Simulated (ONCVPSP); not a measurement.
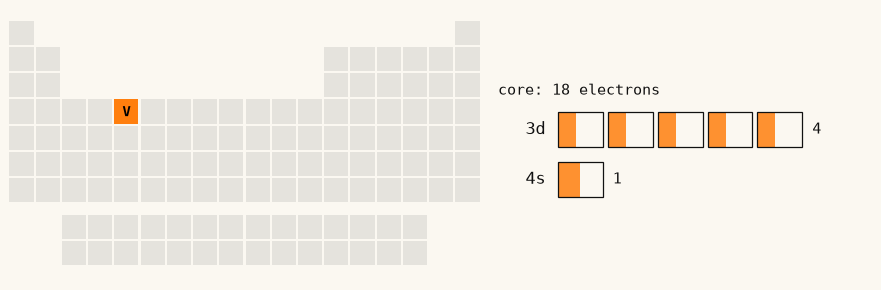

Left, the place of vanadium in the periodic table; right, the valence shells of the reference configuration: a box for each of the 2l + 1 orbitals, shaded by the share of the shell that is filled, with the electron count at the right.

# V: pseudopotential generation

System: vanadium (V, Z = 23), core [Ar], reference valence 3d4 4s1, valence charge 5.
Method: ONCV potential, LDA (Perdew-Wang 92), scalar-relativistic, made with ONCVPSP 4.0.1.

## Input file
```
# ATOM AND REFERENCE CONFIGURATION
# atsym  z   nc   nv     iexc    psfile
  V 23.00    5    2  -001012      upf
#
#   n    l    f
    1    0    2.00
    2    0    2.00
    2    1    6.00
    3    0    2.00
    3    1    6.00
    3    2    4.00
    4    0    1.00
#
# PSEUDOPOTENTIAL AND OPTIMIZATION
# lmax
    2
#
#   l,   rc,      ep,       ncon, nbas, qcut
    0    2.20    0.00    3    7    2.80
    1    1.75    0.46    3    8    3.70
    2    2.20    0.00    4    7    6.40
#
# LOCAL POTENTIAL
# lloc, lpopt,  rc(5),   dvloc0
    4    3    1.55    0.00
#
# VANDERBILT-KLEINMAN-BYLANDER PROJECTORs
# l, nproj, debl
    0    2    3.60
    1    2    3.10
    2    2    0.70
#
# MODEL CORE CHARGE
# icmod, fcfact, rcfact
    3    6.00    1.75
#
# LOG DERIVATIVE ANALYSIS
# epsh1, epsh2, depsh
   -2.00    5.00    0.02
#
# OUTPUT GRID
# rlmax, drl
    6.00    0.01
#
# TEST CONFIGURATIONS
# ncnf
    4
# nvcnf
#   n    l    f
    2
    3    2    3.00
    4    0    2.00
#
    2
    3    2    3.00
    4    0    1.00
#
    2
    3    2    3.00
    4    0    0.00
#
    2
    3    2    2.00
    4    0    2.00
#
```

Launched with:
```bash
oncvpsp.x < V.dat > V.out
```

## Log (extracts)
```
ONCVPSP  (Optimized Norm-Conservinng Vanderbilt PSeudopotential)
scalar-relativistic version 4.0.1

#   n    l    f        energy (Ha)
    1    0    2.00    -1.9651913E+02
    2    0    2.00    -2.1935818E+01
    2    1    6.00    -1.8327187E+01
    3    0    2.00    -2.4316897E+00
    3    1    6.00    -1.4861038E+00
    3    2    4.00    -9.6455003E-02
    4    0    1.00    -1.4849259E-01

Reference configufation results
  iterations    31
  all-electron total energy (Ha)   -9.47041769D+02

Begin loop to  construct optimized pseudo wave functions
and semi-local pseudopoentials for all angular momenta

   Wellstate for l =  0  n =  6
     eigenvalue =   3.4515
     asymptotic potential =   3.9515
     half-point radius =  3.4681

Calculating optimized projector #   1

 for l=   0

    Fraction of norm inside rc  0.146136
    Optimizing pswf for qcut=   2.79 a_B^-1,  ecut=   3.90 Ha
    Residual kinetic energy error=  1.05D-04 Ha

    Energy error per electron        Cutoff
         Ha          eV             Ha
         0.01000     0.27211        1.62
         0.00100     0.02721        2.87
         0.00010     0.00272        4.15
         0.00001     0.00027       20.15

Calculating optimized projector #   2

 for l=   0

    Fraction of norm inside rc  0.151888
    Optimizing pswf for qcut=   2.79 a_B^-1,  ecut=   3.90 Ha
    Residual kinetic energy error=  2.80D-01 Ha

    Energy error per electron        Cutoff
         Ha          eV             Ha
         0.01000     0.27211       11.96
         0.00100     0.02721       32.48
         0.00010     0.00272       39.11
         0.00001     0.00027       60.66

   Wellstate for l =  1  n =  5
     eigenvalue =   0.4600
     asymptotic potential =   0.9600
     half-point radius =  6.8617

   Wellstate for l =  1  n =  6
     eigenvalue =   3.5600
     asymptotic potential =   4.0600
     half-point radius =  3.4763

Calculating optimized projector #   1

 for l=   1

    Fraction of norm inside rc  0.047848
    Optimizing pswf for qcut=   3.69 a_B^-1,  ecut=   6.83 Ha
    Residual kinetic energy error=  2.33D-02 Ha

    Energy error per electron        Cutoff
         Ha          eV             Ha
         0.01000     0.27211       16.83
         0.00100     0.02721       79.49
         0.00010     0.00272       92.62
         0.00001     0.00027      137.84

Calculating optimized projector #   2

 for l=   1

    Fraction of norm inside rc  0.127554
    Optimizing pswf for qcut=   3.69 a_B^-1,  ecut=   6.83 Ha
    Residual kinetic energy error=  2.76D-01 Ha

    Energy error per electron        Cutoff
         Ha          eV             Ha
         0.01000     0.27211       28.13
         0.00100     0.02721      107.07
         0.00010     0.00272      125.72
         0.00001     0.00027      183.37

   Wellstate for l =  2  n =  4
     eigenvalue =   0.6035
     asymptotic potential =   1.1035
     half-point radius =  3.9709

Calculating optimized projector #   1

 for l=   2

    Fraction of norm inside rc  0.765206
    Optimizing pswf for qcut=   6.40 a_B^-1,  ecut=  20.48 Ha
    Residual kinetic energy error=  6.12D-05 Ha

    Energy error per electron        Cutoff
         Ha          eV             Ha
         0.01000     0.27211       14.75
         0.00100     0.02721       17.52
         0.00010     0.00272       20.19
         0.00001     0.00027       36.97

Calculating optimized projector #   2

 for l=   2

    Fraction of norm inside rc  0.199472
    Optimizing pswf for qcut=   6.40 a_B^-1,  ecut=  20.48 Ha
    Residual kinetic energy error=  2.87D-04 Ha

    Energy error per electron        Cutoff
         Ha          eV             Ha
         0.01000     0.27211       15.57
         0.00100     0.02721       18.89
         0.00010     0.00272       26.37
         0.00001     0.00027       45.05

Construct Vanderbilt / Kleinmman-Bylander projectors

B matrix Hermiticity error, ll=   0
   1   2   -1.2143E-04

  Orthonormal projector coefficients  5.9161E+00  8.4696E-01

B matrix Hermiticity error, ll=   1
   1   2    9.4479E-05

  Orthonormal projector coefficients -7.5051E+00  5.2273E+00

B matrix Hermiticity error, ll=   2
   1   2    4.9571E-05

  Orthonormal projector coefficients -3.9912E+00 -1.3584E+00

Model core correction analysis
  based on d2Exc/dn_idn_j

d2excae - all-electron derivatives

   -1.995583D-02   -1.109634D-02
   -1.108996D-02   -3.020089D-02

d2excps - pseudofunction derivatives with no core correction

   -4.427070D-02   -1.360733D-02
   -1.360124D-02   -3.169267D-02

rms 2nd derivative error    1.230904E-02

rmatch, rhocmatch    1.6552    0.6620

Teter function model core charge with specified parameters

d2excps - pseudofunction derivatives with core correction

   -2.493239D-02   -8.118305D-03
   -8.114581D-03   -2.365966D-02

rms 2nd derivative error    4.617232E-03

Pseudoatom total energy   -5.979133

Diagnostic tests using Vanderbilt-Kleinman-Bylander pseudopotentials
  1 or more projectors used as specified by nproj input data

   l    rcore       rmatch      e in        delta e   norm test  slope test

   0   2.2057232   2.2726938  -0.1484926  -0.0000137   0.9999447   1.0001703
   0   2.2057232   2.2726938   3.4515074   0.0000559   1.0000117   1.0000117

   1   1.7572265   1.8105797   0.4600000  -0.0004176   1.0003255   1.0003255
run_diag: lschvkbbe ERROR   2   2   1  60  3.56000000E+00  3.15400000E+00
   1   1.7572265   1.8105797   3.5600000  -0.4060000   0.4977739   0.7679066

   2   2.2057232   2.2726938  -0.0964550  -0.0000006   1.0000536   1.0000543
   2   2.2057232   2.2726938   0.6035450   0.0000037   1.0001075   1.0001075

 Testing for bound ghosts
   n   l    E NL Schr. Eq   E Basis Diag.   E Cutoff

   1   0       -0.148506       -0.132053     38.11

       1                       -1.046286    126.40  WARNING - GHOST(-)
   2   1       -0.041294        0.094447    126.40

   3   2       -0.096456       -0.094557     53.06

 Testing for highly-localized positive-energy ghosts
       l    <radius>/rc     E Basis Diag.   E Cutoff

       0        0.337394        2.708000     38.11  WARNING - GHOST(+)

Test configuration 0

   n   l     f        eae           eps        diff
   1   0  2.0000 -196.51912837
   2   0  2.0000  -21.93581768
   2   1  6.0000  -18.32718723
   3   0  2.0000   -2.43168974
   3   1  6.0000   -1.48610377
   3   2  4.0000   -0.09645500   -0.09645562   -6.20D-07
   4   0  1.0000   -0.14849259   -0.14850630   -1.37D-05

    Total energies and differences
      AE_ref= -9.47041769D+02  AE_tst= -9.47041769D+02  dif=  0.00D+00
      PS_ref= -5.97913317D+00  PS_tst= -5.97913317D+00  dif=  9.77D-15
      PSP excitation error= -9.77D-15

Test configuration 1

   n   l     f        eae           eps        diff
   1   0  2.0000 -196.65094098
   2   0  2.0000  -22.08905696
   2   1  6.0000  -18.47832183
   3   0  2.0000   -2.56627873
   3   1  6.0000   -1.61546458
   3   2  3.0000   -0.19777166   -0.19900919   -1.24D-03
   4   0  2.0000   -0.17809766   -0.17640291    1.69D-03

    Total energies and differences
      AE_ref= -9.47041769D+02  AE_tst= -9.47061419D+02  dif= -1.96D-02
      PS_ref= -5.97913317D+00  PS_tst= -5.99749701D+00  dif= -1.84D-02
      PSP excitation error= -1.29D-03

Test configuration 2

   n   l     f        eae           eps        diff
   1   0  2.0000 -196.93644301
   2   0  2.0000  -22.36863771
   2   1  6.0000  -18.75842247
   3   0  2.0000   -2.84850202
   3   1  6.0000   -1.89784076
   3   2  3.0000   -0.47472217   -0.47871789   -4.00D-03
   4   0  1.0000   -0.41007819   -0.41433072   -4.25D-03

    Total energies and differences
      AE_ref= -9.47041769D+02  AE_tst= -9.46769847D+02  dif=  2.72D-01
      PS_ref= -5.97913317D+00  PS_tst= -5.70542615D+00  dif=  2.74D-01
      PSP excitation error= -1.78D-03

Test configuration 3

   n   l     f        eae           eps        diff
   1   0  2.0000 -197.27196237
   2   0  2.0000  -22.69533062
   2   1  6.0000  -19.08588067
   3   0  2.0000   -3.17711660
   3   1  6.0000   -2.22610463
   3   2  3.0000   -0.79329824   -0.80969735   -1.64D-02

    Total energies and differences
      AE_ref= -9.47041769D+02  AE_tst= -9.46235570D+02  dif=  8.06D-01
      PS_ref= -5.97913317D+00  PS_tst= -5.15747182D+00  dif=  8.22D-01
      PSP excitation error= -1.55D-02

Test configuration 4

   n   l     f        eae           eps        diff
   1   0  2.0000 -197.16021330
   2   0  2.0000  -22.62667612
   2   1  6.0000  -19.01329861
   3   0  2.0000   -3.06229482
   3   1  6.0000   -2.10314099
   3   2  2.0000   -0.64965626   -0.64865623    1.00D-03
   4   0  2.0000   -0.46681164   -0.46567306    1.14D-03

    Total energies and differences
      AE_ref= -9.47041769D+02  AE_tst= -9.46649042D+02  dif=  3.93D-01
      PS_ref= -5.97913317D+00  PS_tst= -5.58422012D+00  dif=  3.95D-01
      PSP excitation error= -2.19D-03
```

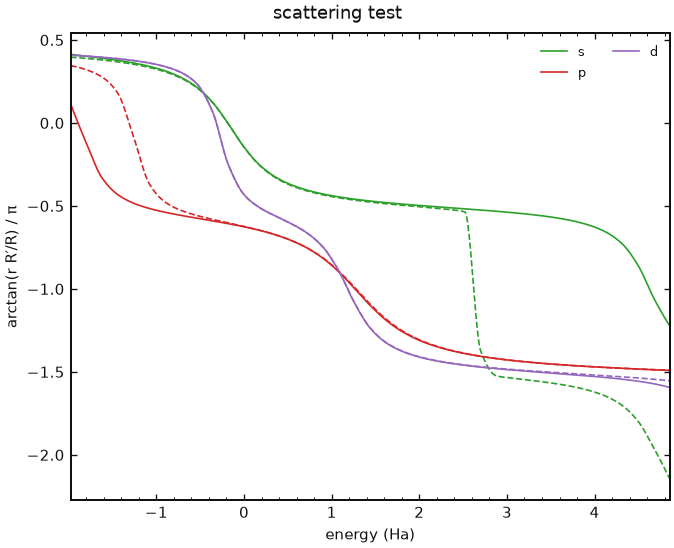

Unwrapped phase arctan(r R′/R) in units of π against energy, all-electron (solid) and pseudo (dashed); the pseudo phase is matched to the all-electron one at the reference energy. Here R(r) is the radial function. A near-vertical step is a level narrower than the spacing of the points behind the curves. Not drawn: f: not judged.

- Range over which the phases agree within 0.05 rad: s: between about -1.9 and 2.5 Ha; p: from about -0.5 Ha upwards; d: up to about 4.4 Ha.
- Ghost states: Going away from the reference energies, the phases part by more than π/2 in: s at about 2.6 Ha (above its reference energy, pseudo phase lower, at the flagged ghost); p at about -1.3 Ha (below its reference energy, pseudo phase higher, at the flagged ghost). Such a step is either a state that only one of the two atoms has or an ordinary level shifted in energy. The separate test gives: GHOST(-) flagged for p at -28.5 eV; GHOST(+) flagged for s at 73.7 eV.

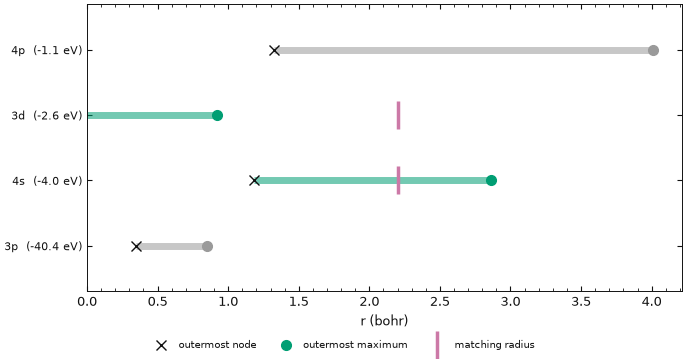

Outer shells of the all-electron reference atom: each bar runs from the outermost node (or the nucleus) to the outermost maximum of u(r); the tick is the radius chosen for the pseudo-wave. Shells without a tick have no pseudo-wave of their own. Levels, nodes and maxima are from ld1.x, scalar-relativistic.

- Radii against the shells: 4s: 2.20 bohr, between node and maximum; 3d: 2.20 bohr, outside the maximum.

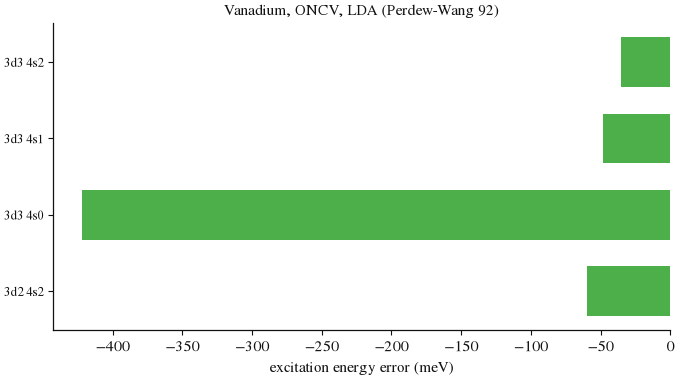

Errors, all-electron minus pseudo, of the energies of valence configurations relative to the unpolarised reference 3d4 4s1.

- Worst configuration: 3d3 4s0 (charge +2): the error is -422 meV on an all-electron energy of +21.94 eV relative to the reference, or 1.9 %.
- Errors in meV: 3d3 4s2: -35; 3d3 4s1: -48; 3d3 4s0: -422; 3d2 4s2: -60.
- Configurations within 10 meV and within 50 meV: 0 and 2 of 4. The potential isn't sound: its ghost test gives GHOST(-) flagged for p at -28.5 eV; GHOST(+) flagged for s at 73.7 eV.

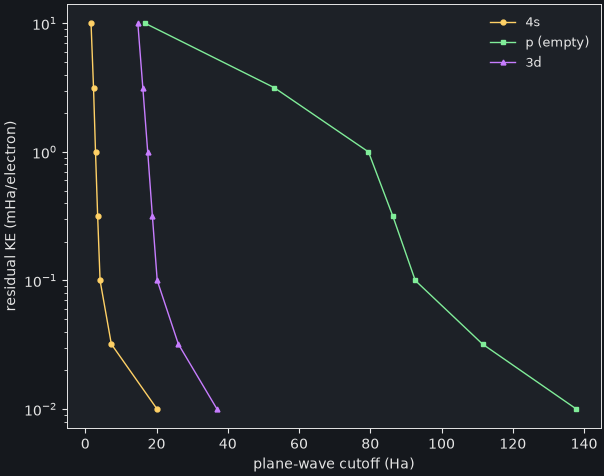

Residual kinetic energy of the pseudo-waves (the first of each channel, and further valence shells) beyond the plane-wave cutoff, as the generator prints it.

- Cutoffs for 1 mHa per electron: p (empty): 79 Ha; 3d: 18 Ha; 4s: 2.9 Ha.
- Hardest wave at 1 mHa per electron: p (empty), with rc = 1.75 bohr and qcut = 3.7 1/bohr. The optimisation minimises, but can't always remove, the kinetic energy above qcut²/2 = 6.8 Ha, and a larger rc would as a rule soften the wave at some cost in transferability.
- Cutoffs for the occupied states: 18 Ha for 1 mHa and 20 Ha for 0.1 mHa per electron. The first is set by 3d.

## Key numbers

- outcome: generated, with a ghost state
- cutoffs needed: 18 Ha and 20 Ha (the cutoffs at which the residual kinetic energy of the hardest occupied pseudo-wave falls to 1 and 0.1 mHa per electron); the channels without a valence shell are harder: p needs 79 Ha for 1 mHa
- ghost test: GHOST(-) flagged for p at -28.5 eV; GHOST(+) flagged for s at 73.7 eV
- largest excitation error: -422 meV (all-electron minus pseudo) for 3d3 4s0, out of 4 test configurations
- rms error of d²Exc/dni dnj: 12.31 mHa without and 4.62 mHa with the model core
- clearest signs, in the scattering phases, of states that the all-electron atom lacks: s near 2.7 Ha
- range over which the phases arctan(r R′/R) at the test radius agree within 0.05 rad (a looser test near the poles than one of phase shifts): s: between about -1.9 and 2.5 Ha; p: from about -0.5 Ha upwards; d: up to about 4.4 Ha; f: not judged, local potential alone
- hardware: 1 CPU thread, shared host
- wall time: 2.7 s

## Remarks

The potential has a bound ghost state, so it can't be used as it stands. An excitation error of 422 meV in its own tests makes this a poorly transferable potential.
